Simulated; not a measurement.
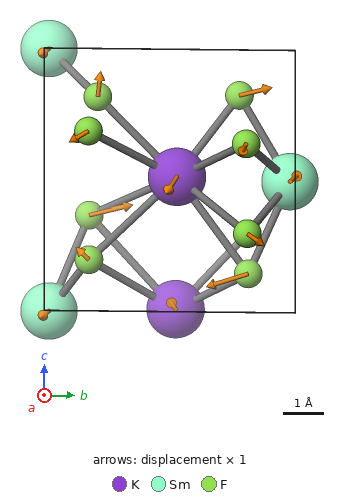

A relaxation of crystalline KSmF$_{4}$ (a generated structure, set up in P1) (coarse preliminary run). The starting structure is drawn; orange arrows show the displacements (the part carried along by the change of the cell is left out), at their true length.

Style: ball-and-stick. Shown: the cell of the calculation, along the a axis.

These are results of DFT PBE, scalar-relativistic, plane waves, PAW; 4f electrons in the core of a trivalent norm-conserving potential, not measurements. (plane-wave cutoff 690 eV; k-point mesh 4 × 2 × 2; occupations gaussian; smearing width 0.1 eV; no spin polarisation; cell and atoms relaxed; force threshold 0.025 eV/Å; at most 60 steps)

**What did the optimiser do to the structure, and how much energy did it gain?**

Over 18 accepted moves (20 points after the start) the energy falls by 9.955 eV per cell of the calculation. Largest force component: 7.8 eV/Å at the start, 0.0081 eV/Å at the end. Pressure: 11.66 GPa at the start and 0.01 GPa at the end. The SCF was repeated twice at an unchanged geometry on a basis and grid sized afresh for the cell, which shifted the energy by 0.216 eV per cell of the calculation at most. The largest move relative to the cell is that of an F atom, 1.19 Å roughly along [1 3 0]. By element the largest moves are F 1.19 Å, K 1.01 Å, Sm 0.83 Å. The drawn cell changes as follows: a 3.893 → 3.752 Å (−3.6 %), b 6.434 → 7.676 Å (+19.3 %), c 6.724 → 8.095 Å (+20.4 %), α 90.6° → 71.1°, β 92.1° → 117.6°, γ 89.8° → 89.6°; the volume changes by +14.1 %. Near-neighbour distances that change, for instance: F–K 2.628 → 4.964 Å, F–Sm 2.592 → 4.791 Å, F–Sm 2.662 → 4.791 Å, F–Sm 4.558 → 2.470 Å. New bonds form, among them: F–Sm (4.35 → 2.47 Å), F–Sm (4.56 → 2.47 Å). Bonds break, among them: F–K (2.63 → 4.96 Å), F–K (2.67 → 3.82 Å), F–K (2.79 → 4.62 Å), F–K (2.89 → 4.55 Å). Bond angles that change, for instance: F–K–F 77.5° → 143.3°, F–K–F 90.8° → 143.2°, K–F–Sm 69.4° → 120.2°. The space group (tolerance 0.01 Å) goes from P1 (No. 1) to P-1 (No. 2). Cost: 8.8 min on 1 thread of Arm Neoverse V1 (shared host), peak memory 0.59 GiB.
